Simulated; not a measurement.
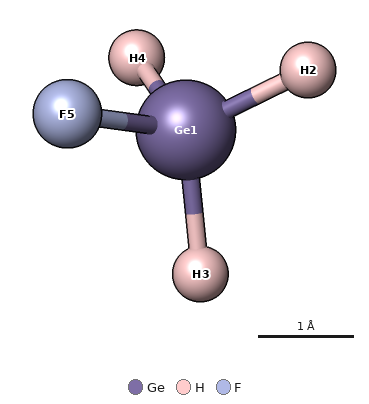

*The structure as given in the input (ball-and-stick view, seen at a tilt; atoms are numbered from 1 in the order of the input). Sticks mark near contacts.*

Bond lengths as drawn: F–Ge 1.77 Å and Ge–H 1.55 Å.

# GeH₃F: molecular dynamics (part 1 of 2)

System: GeH₃F.
Method: RKS PBE-D4/def2-mTZVP.

It belongs to a series of runs on one base structure; here: dynamics from the start. Figures and captions count atoms from 1; the log counts them from 0 in places.

## Input
```yaml
crystal:
  periodic: [false, false, false]
  atoms:
    - { symbol: Ge, position_ang: [0.031576, 0.054157, 0.022415] }
    - { symbol: H, position_ang: [-0.010281, -0.017999, 1.566121] }
    - { symbol: H, position_ang: [1.473163, -0.018068, -0.531291] }
    - { symbol: H, position_ang: [-0.751642, 1.26645, -0.531569] }
    - { symbol: F, position_ang: [-0.802516, -1.39064, -0.567476] }
basis:
  gaussian: { orbitals: def2-mTZVP }
hamiltonian:
  xc: pbe
  dispersion: d4
md:
  timestep: 0.5
  n_steps: 100
  ensemble: nve
  temperature: 300.0
  initial_velocities: maxwell_boltzmann
  seed: 532905
```

Run as:
```bash
dft run input.yaml --threads 1 --pin off --max-ram 2048MiB --backend cpu --events-out ev --progress --plain --runs-dir out
```

## Output
```
Engine: dft, aarch64-unknown-linux-gnu
Functional definition: PBE
  parameter kappa = 0.804
  parameter beta = 0.06672455060314922
  exchange = pbe_x(kappa = kappa, mu = beta*pi^2/3)
  correlation = pbe_c(beta = beta)
618 factors; their error is unknown
mean field evaluation 1: about -59271.8310 eV, gradient 4.4e1 eV
mean field evaluation 2: about -59258.7101 eV, gradient 1.1e2 eV
mean field evaluation 4: about -59274.2339 eV, gradient 4.4e0 eV
mean field evaluation 8: about -59274.2493 eV, gradient 2.4e-2 eV
mean field evaluation 16: about -59274.2350 eV, gradient 4.8e-5 eV
mean field -59274.23497812 eV, -2178.2879579265 hartree, gradient 4.8e-5 eV, S^2 0.000000; 0 other end points of the search recorded, 0 dependent functions left out
the calculation of the forces begins
reference -59274.23500910 eV, -2178.2879590650 hartree; 22, 22 occupied and 42, 42 virtual orbitals, 618 factors
md step     0: t =     0.00 fs  T =   300.0 K  F+E_penalty+E_count = -59274.28358117 eV  E_kin = 0.116334 eV  conserved = -59274.16724717 eV  (24 SCF iters)
these checks for a lower state are left out or cut short: starts, cluster_reference, orbital_swaps, neighbouring_geometries, increment
618 factors; their error is unknown
mean field -59274.23383963 eV, -2178.2879160878 hartree, gradient 3.8e-5 eV, S^2 0.000000; 0 other end points of the search recorded, 0 dependent functions left out
the calculation of the forces begins
reference -59274.23387062 eV, -2178.2879172266 hartree; 22, 22 occupied and 42, 42 virtual orbitals, 618 factors
md step     1: t =     0.50 fs  T =   297.1 K  F+E_penalty+E_count = -59274.28245048 eV  E_kin = 0.115210 eV  conserved = -59274.16724008 eV  (24 SCF iters)
[... from here on the SCF iterations and repeated set-up lines of each step are left out, up to the last step ...]
md step     2: t =     1.00 fs  T =   288.7 K  F+E_penalty+E_count = -59274.27917381 eV  E_kin = 0.111953 eV  conserved = -59274.16722040 eV  (24 SCF iters)
md step     3: t =     1.50 fs  T =   275.6 K  F+E_penalty+E_count = -59274.27406274 eV  E_kin = 0.106871 eV  conserved = -59274.16719159 eV  (25 SCF iters)
md step     4: t =     2.00 fs  T =   259.0 K  F+E_penalty+E_count = -59274.26757509 eV  E_kin = 0.100417 eV  conserved = -59274.16715792 eV  (24 SCF iters)
md step     5: t =     2.50 fs  T =   240.1 K  F+E_penalty+E_count = -59274.26024782 eV  E_kin = 0.093124 eV  conserved = -59274.16712368 eV  (24 SCF iters)
md step     6: t =     3.00 fs  T =   220.6 K  F+E_penalty+E_count = -59274.25262856 eV  E_kin = 0.085536 eV  conserved = -59274.16709271 eV  (24 SCF iters)
md step     7: t =     3.50 fs  T =   201.5 K  F+E_penalty+E_count = -59274.24521395 eV  E_kin = 0.078146 eV  conserved = -59274.16706805 eV  (20 SCF iters)
md step     8: t =     4.00 fs  T =   184.0 K  F+E_penalty+E_count = -59274.23840033 eV  E_kin = 0.071349 eV  conserved = -59274.16705177 eV  (20 SCF iters)
md step     9: t =     4.50 fs  T =   168.7 K  F+E_penalty+E_count = -59274.23244997 eV  E_kin = 0.065405 eV  conserved = -59274.16704492 eV  (21 SCF iters)
md step    10: t =     5.00 fs  T =   155.8 K  F+E_penalty+E_count = -59274.22747398 eV  E_kin = 0.060427 eV  conserved = -59274.16704747 eV  (21 SCF iters)
md step    11: t =     5.50 fs  T =   145.4 K  F+E_penalty+E_count = -59274.22343217 eV  E_kin = 0.056374 eV  conserved = -59274.16705850 eV  (21 SCF iters)
md step    12: t =     6.00 fs  T =   136.9 K  F+E_penalty+E_count = -59274.22014883 eV  E_kin = 0.053073 eV  conserved = -59274.16707614 eV  (21 SCF iters)
md step    13: t =     6.50 fs  T =   129.6 K  F+E_penalty+E_count = -59274.21734301 eV  E_kin = 0.050245 eV  conserved = -59274.16709779 eV  (25 SCF iters)
md step    14: t =     7.00 fs  T =   122.6 K  F+E_penalty+E_count = -59274.21467145 eV  E_kin = 0.047551 eV  conserved = -59274.16712020 eV  (25 SCF iters)
md step    15: t =     7.50 fs  T =   115.1 K  F+E_penalty+E_count = -59274.21178121 eV  E_kin = 0.044642 eV  conserved = -59274.16713963 eV  (24 SCF iters)
md step    16: t =     8.00 fs  T =   106.3 K  F+E_penalty+E_count = -59274.20836877 eV  E_kin = 0.041216 eV  conserved = -59274.16715262 eV  (24 SCF iters)
md step    17: t =     8.50 fs  T =    95.6 K  F+E_penalty+E_count = -59274.20423808 eV  E_kin = 0.037082 eV  conserved = -59274.16715578 eV  (24 SCF iters)
md step    18: t =     9.00 fs  T =    83.0 K  F+E_penalty+E_count = -59274.19935190 eV  E_kin = 0.032205 eV  conserved = -59274.16714692 eV  (24 SCF iters)
md step    19: t =     9.50 fs  T =    69.0 K  F+E_penalty+E_count = -59274.19386501 eV  E_kin = 0.026739 eV  conserved = -59274.16712555 eV  (24 SCF iters)
md step    20: t =    10.00 fs  T =    54.2 K  F+E_penalty+E_count = -59274.18812963 eV  E_kin = 0.021036 eV  conserved = -59274.16709347 eV  (23 SCF iters)
md step    21: t =    10.50 fs  T =    40.3 K  F+E_penalty+E_count = -59274.18266507 eV  E_kin = 0.015610 eV  conserved = -59274.16705485 eV  (20 SCF iters)
md step    22: t =    11.00 fs  T =    28.6 K  F+E_penalty+E_count = -59274.17808966 eV  E_kin = 0.011074 eV  conserved = -59274.16701597 eV  (20 SCF iters)
md step    23: t =    11.50 fs  T =    20.7 K  F+E_penalty+E_count = -59274.17502163 eV  E_kin = 0.008038 eV  conserved = -59274.16698404 eV  (21 SCF iters)
md step    24: t =    12.00 fs  T =    18.1 K  F+E_penalty+E_count = -59274.17396623 eV  E_kin = 0.007001 eV  conserved = -59274.16696564 eV  (17 SCF iters)
md step    25: t =    12.50 fs  T =    21.3 K  F+E_penalty+E_count = -59274.17521327 eV  E_kin = 0.008248 eV  conserved = -59274.16696509 eV  (18 SCF iters)
md step    26: t =    13.00 fs  T =    30.4 K  F+E_penalty+E_count = -59274.17877042 eV  E_kin = 0.011787 eV  conserved = -59274.16698323 eV  (18 SCF iters)
md step    27: t =    13.50 fs  T =    44.7 K  F+E_penalty+E_count = -59274.18435047 eV  E_kin = 0.017333 eV  conserved = -59274.16701714 eV  (17 SCF iters)
md step    28: t =    14.00 fs  T =    62.8 K  F+E_penalty+E_count = -59274.19141674 eV  E_kin = 0.024356 eV  conserved = -59274.16706087 eV  (20 SCF iters)
md step    29: t =    14.50 fs  T =    83.0 K  F+E_penalty+E_count = -59274.19927564 eV  E_kin = 0.032169 eV  conserved = -59274.16710692 eV  (20 SCF iters)
md step    30: t =    15.00 fs  T =   103.3 K  F+E_penalty+E_count = -59274.20719387 eV  E_kin = 0.040046 eV  conserved = -59274.16714795 eV  (21 SCF iters)
md step    31: t =    15.50 fs  T =   122.1 K  F+E_penalty+E_count = -59274.21451342 eV  E_kin = 0.047335 eV  conserved = -59274.16717827 eV  (25 SCF iters)
md step    32: t =    16.00 fs  T =   138.1 K  F+E_penalty+E_count = -59274.22074211 eV  E_kin = 0.053547 eV  conserved = -59274.16719470 eV  (24 SCF iters)
md step    33: t =    16.50 fs  T =   150.6 K  F+E_penalty+E_count = -59274.22560602 eV  E_kin = 0.058409 eV  conserved = -59274.16719674 eV  (25 SCF iters)
md step    34: t =    17.00 fs  T =   159.6 K  F+E_penalty+E_count = -59274.22906035 eV  E_kin = 0.061874 eV  conserved = -59274.16718587 eV  (24 SCF iters)
md step    35: t =    17.50 fs  T =   165.3 K  F+E_penalty+E_count = -59274.23126551 eV  E_kin = 0.064100 eV  conserved = -59274.16716543 eV  (24 SCF iters)
md step    36: t =    18.00 fs  T =   168.6 K  F+E_penalty+E_count = -59274.23253628 eV  E_kin = 0.065397 eV  conserved = -59274.16713954 eV  (24 SCF iters)
md step    37: t =    18.50 fs  T =   170.6 K  F+E_penalty+E_count = -59274.23327751 eV  E_kin = 0.066165 eV  conserved = -59274.16711246 eV  (25 SCF iters)
md step    38: t =    19.00 fs  T =   172.3 K  F+E_penalty+E_count = -59274.23391612 eV  E_kin = 0.066828 eV  conserved = -59274.16708808 eV  (20 SCF iters)
md step    39: t =    19.50 fs  T =   174.8 K  F+E_penalty+E_count = -59274.23483826 eV  E_kin = 0.067769 eV  conserved = -59274.16706961 eV  (20 SCF iters)
md step    40: t =    20.00 fs  T =   178.7 K  F+E_penalty+E_count = -59274.23633735 eV  E_kin = 0.069278 eV  conserved = -59274.16705928 eV  (21 SCF iters)
md step    41: t =    20.50 fs  T =   184.4 K  F+E_penalty+E_count = -59274.23857718 eV  E_kin = 0.071519 eV  conserved = -59274.16705833 eV  (21 SCF iters)
md step    42: t =    21.00 fs  T =   192.1 K  F+E_penalty+E_count = -59274.24157164 eV  E_kin = 0.074505 eV  conserved = -59274.16706692 eV  (24 SCF iters)
md step    43: t =    21.50 fs  T =   201.4 K  F+E_penalty+E_count = -59274.24518205 eV  E_kin = 0.078098 eV  conserved = -59274.16708414 eV  (20 SCF iters)
md step    44: t =    22.00 fs  T =   211.5 K  F+E_penalty+E_count = -59274.24913163 eV  E_kin = 0.082024 eV  conserved = -59274.16710811 eV  (25 SCF iters)
md step    45: t =    22.50 fs  T =   221.5 K  F+E_penalty+E_count = -59274.25303617 eV  E_kin = 0.085900 eV  conserved = -59274.16713607 eV  (25 SCF iters)
md step    46: t =    23.00 fs  T =   230.2 K  F+E_penalty+E_count = -59274.25644905 eV  E_kin = 0.089285 eV  conserved = -59274.16716450 eV  (25 SCF iters)
md step    47: t =    23.50 fs  T =   236.5 K  F+E_penalty+E_count = -59274.25891779 eV  E_kin = 0.091728 eV  conserved = -59274.16718943 eV  (25 SCF iters)
md step    48: t =    24.00 fs  T =   239.4 K  F+E_penalty+E_count = -59274.26004781 eV  E_kin = 0.092841 eV  conserved = -59274.16720678 eV  (24 SCF iters)
md step    49: t =    24.50 fs  T =   238.2 K  F+E_penalty+E_count = -59274.25956705 eV  E_kin = 0.092354 eV  conserved = -59274.16721318 eV  (24 SCF iters)
md step    50: t =    25.00 fs  T =   232.5 K  F+E_penalty+E_count = -59274.25738103 eV  E_kin = 0.090175 eV  conserved = -59274.16720585 eV  (24 SCF iters)
md step    51: t =    25.50 fs  T =   222.9 K  F+E_penalty+E_count = -59274.25361056 eV  E_kin = 0.086426 eV  conserved = -59274.16718447 eV  (24 SCF iters)
md step    52: t =    26.00 fs  T =   210.0 K  F+E_penalty+E_count = -59274.24859681 eV  E_kin = 0.081446 eV  conserved = -59274.16715101 eV  (23 SCF iters)
md step    53: t =    26.50 fs  T =   195.4 K  F+E_penalty+E_count = -59274.24286865 eV  E_kin = 0.075758 eV  conserved = -59274.16711016 eV  (25 SCF iters)
md step    54: t =    27.00 fs  T =   180.5 K  F+E_penalty+E_count = -59274.23706889 eV  E_kin = 0.070000 eV  conserved = -59274.16706852 eV  (25 SCF iters)
md step    55: t =    27.50 fs  T =   167.1 K  F+E_penalty+E_count = -59274.23184966 eV  E_kin = 0.064816 eV  conserved = -59274.16703371 eV  (24 SCF iters)
md step    56: t =    28.00 fs  T =   156.6 K  F+E_penalty+E_count = -59274.22775487 eV  E_kin = 0.060742 eV  conserved = -59274.16701238 eV  (21 SCF iters)
md step    57: t =    28.50 fs  T =   149.9 K  F+E_penalty+E_count = -59274.22511749 eV  E_kin = 0.058109 eV  conserved = -59274.16700856 eV  (21 SCF iters)
md step    58: t =    29.00 fs  T =   146.9 K  F+E_penalty+E_count = -59274.22399712 eV  E_kin = 0.056975 eV  conserved = -59274.16702233 eV  (21 SCF iters)
md step    59: t =    29.50 fs  T =   147.3 K  F+E_penalty+E_count = -59274.22417621 eV  E_kin = 0.057126 eV  conserved = -59274.16705058 eV  (20 SCF iters)
md step    60: t =    30.00 fs  T =   149.9 K  F+E_penalty+E_count = -59274.22521332 eV  E_kin = 0.058127 eV  conserved = -59274.16708667 eV  (25 SCF iters)
md step    61: t =    30.50 fs  T =   153.2 K  F+E_penalty+E_count = -59274.22654297 eV  E_kin = 0.059420 eV  conserved = -59274.16712300 eV  (24 SCF iters)
md step    62: t =    31.00 fs  T =   155.9 K  F+E_penalty+E_count = -59274.22759318 eV  E_kin = 0.060441 eV  conserved = -59274.16715259 eV  (25 SCF iters)
md step    63: t =    31.50 fs  T =   156.6 K  F+E_penalty+E_count = -59274.22789461 eV  E_kin = 0.060724 eV  conserved = -59274.16717076 eV  (24 SCF iters)
md step    64: t =    32.00 fs  T =   154.7 K  F+E_penalty+E_count = -59274.22715766 eV  E_kin = 0.059983 eV  conserved = -59274.16717483 eV  (25 SCF iters)
md step    65: t =    32.50 fs  T =   149.9 K  F+E_penalty+E_count = -59274.22531010 eV  E_kin = 0.058145 eV  conserved = -59274.16716554 eV  (25 SCF iters)
md step    66: t =    33.00 fs  T =   142.7 K  F+E_penalty+E_count = -59274.22248999 eV  E_kin = 0.055344 eV  conserved = -59274.16714549 eV  (25 SCF iters)
md step    67: t =    33.50 fs  T =   133.8 K  F+E_penalty+E_count = -59274.21900620 eV  E_kin = 0.051887 eV  conserved = -59274.16711877 eV  (24 SCF iters)
md step    68: t =    34.00 fs  T =   124.3 K  F+E_penalty+E_count = -59274.21527636 eV  E_kin = 0.048187 eV  conserved = -59274.16708980 eV  (25 SCF iters)
md step    69: t =    34.50 fs  T =   115.3 K  F+E_penalty+E_count = -59274.21175677 eV  E_kin = 0.044694 eV  conserved = -59274.16706284 eV  (20 SCF iters)
md step    70: t =    35.00 fs  T =   107.9 K  F+E_penalty+E_count = -59274.20887442 eV  E_kin = 0.041833 eV  conserved = -59274.16704145 eV  (20 SCF iters)
md step    71: t =    35.50 fs  T =   103.0 K  F+E_penalty+E_count = -59274.20696986 eV  E_kin = 0.039942 eV  conserved = -59274.16702818 eV  (20 SCF iters)
md step    72: t =    36.00 fs  T =   101.2 K  F+E_penalty+E_count = -59274.20625558 eV  E_kin = 0.039231 eV  conserved = -59274.16702445 eV  (20 SCF iters)
md step    73: t =    36.50 fs  T =   102.5 K  F+E_penalty+E_count = -59274.20679243 eV  E_kin = 0.039762 eV  conserved = -59274.16703060 eV  (21 SCF iters)
md step    74: t =    37.00 fs  T =   106.9 K  F+E_penalty+E_count = -59274.20848412 eV  E_kin = 0.041438 eV  conserved = -59274.16704588 eV  (21 SCF iters)
md step    75: t =    37.50 fs  T =   113.5 K  F+E_penalty+E_count = -59274.21108878 eV  E_kin = 0.044020 eV  conserved = -59274.16706863 eV  (20 SCF iters)
md step    76: t =    38.00 fs  T =   121.6 K  F+E_penalty+E_count = -59274.21424580 eV  E_kin = 0.047149 eV  conserved = -59274.16709640 eV  (21 SCF iters)
md step    77: t =    38.50 fs  T =   129.9 K  F+E_penalty+E_count = -59274.21751579 eV  E_kin = 0.050390 eV  conserved = -59274.16712608 eV  (20 SCF iters)
md step    78: t =    39.00 fs  T =   137.4 K  F+E_penalty+E_count = -59274.22043114 eV  E_kin = 0.053277 eV  conserved = -59274.16715406 eV  (24 SCF iters)
md step    79: t =    39.50 fs  T =   142.8 K  F+E_penalty+E_count = -59274.22255406 eV  E_kin = 0.055378 eV  conserved = -59274.16717655 eV  (24 SCF iters)
md step    80: t =    40.00 fs  T =   145.3 K  F+E_penalty+E_count = -59274.22353712 eV  E_kin = 0.056347 eV  conserved = -59274.16718995 eV  (24 SCF iters)
md step    81: t =    40.50 fs  T =   144.4 K  F+E_penalty+E_count = -59274.22317985 eV  E_kin = 0.055988 eV  conserved = -59274.16719143 eV  (24 SCF iters)
md step    82: t =    41.00 fs  T =   140.0 K  F+E_penalty+E_count = -59274.22147207 eV  E_kin = 0.054292 eV  conserved = -59274.16717960 eV  (24 SCF iters)
md step    83: t =    41.50 fs  T =   132.7 K  F+E_penalty+E_count = -59274.21861401 eV  E_kin = 0.051459 eV  conserved = -59274.16715513 eV  (24 SCF iters)
md step    84: t =    42.00 fs  T =   123.5 K  F+E_penalty+E_count = -59274.21500363 eV  E_kin = 0.047882 eV  conserved = -59274.16712115 eV  (24 SCF iters)
md step    85: t =    42.50 fs  T =   113.7 K  F+E_penalty+E_count = -59274.21118626 eV  E_kin = 0.044103 eV  conserved = -59274.16708289 eV  (23 SCF iters)
md step    86: t =    43.00 fs  T =   105.0 K  F+E_penalty+E_count = -59274.20777002 eV  E_kin = 0.040723 eV  conserved = -59274.16704721 eV  (21 SCF iters)
md step    87: t =    43.50 fs  T =    98.8 K  F+E_penalty+E_count = -59274.20531885 eV  E_kin = 0.038298 eV  conserved = -59274.16702071 eV  (20 SCF iters)
md step    88: t =    44.00 fs  T =    96.0 K  F+E_penalty+E_count = -59274.20424713 eV  E_kin = 0.037238 eV  conserved = -59274.16700915 eV  (17 SCF iters)
md step    89: t =    44.50 fs  T =    97.3 K  F+E_penalty+E_count = -59274.20473740 eV  E_kin = 0.037723 eV  conserved = -59274.16701449 eV  (21 SCF iters)
md step    90: t =    45.00 fs  T =   102.3 K  F+E_penalty+E_count = -59274.20670717 eV  E_kin = 0.039672 eV  conserved = -59274.16703526 eV  (21 SCF iters)
```

Time and hardware: the PBE-D4/def2-mTZVP dynamics run behind this (5 atoms in its input) took 1.8 min of wall time on one thread of Arm Neoverse V1, with a peak memory of 0.099 GiB. The host was shared, and the program was a development build.
